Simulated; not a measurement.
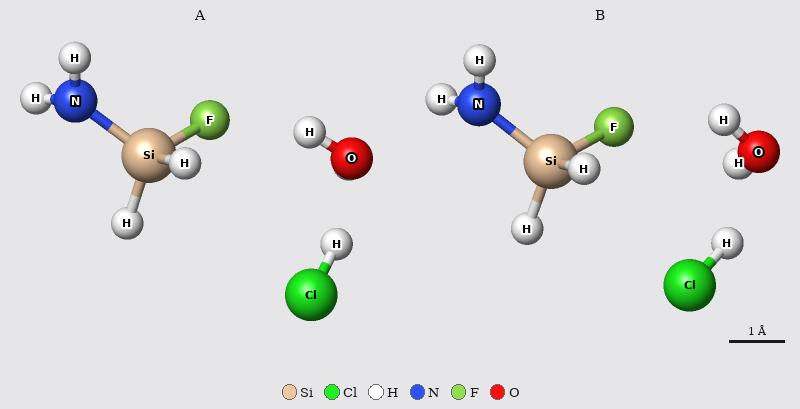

Two geometries of SiNH7OClF, drawn at one scale. One is the start of a relaxation, the other its converged end. A ball-and-stick model, seen from a free direction.

Computed with an electronic-structure code, RHF/def2-SVP. (no spin polarisation; force threshold 0.03 eV/Å; at most 50 steps)

Which of the two is the end point?

Structure A is the relaxed one. The run was meant to prepare an end point of a later path (reaction) calculation, from a guessed geometry; whether the relaxed structure still is that end point isn't judged here. After 6 accepted moves (8 points after the start) the energy has fallen by 2.67 kcal/mol. The largest force component goes from 0.54 to 0.019 eV/Å. The line search rejected the trial steps at points 3, 6 of the run, counted from 0. The Cl atom moves most after the best rigid fit: 0.46 Å. By element the largest moves are Cl 0.46 Å, H 0.36 Å, O 0.25 Å, F 0.15 Å, Si 0.12 Å, N 0.09 Å. Near-neighbour distances that change, for instance: F–Si 1.658 → 1.637 Å, Cl–H 1.302 → 1.287 Å, H–O 0.957 → 0.950 Å. Cost: 15 s on 2 threads of AMD EPYC 7R43 64-Core Processor (Zen 3), with other jobs on the host, peak memory 0.24 GiB.
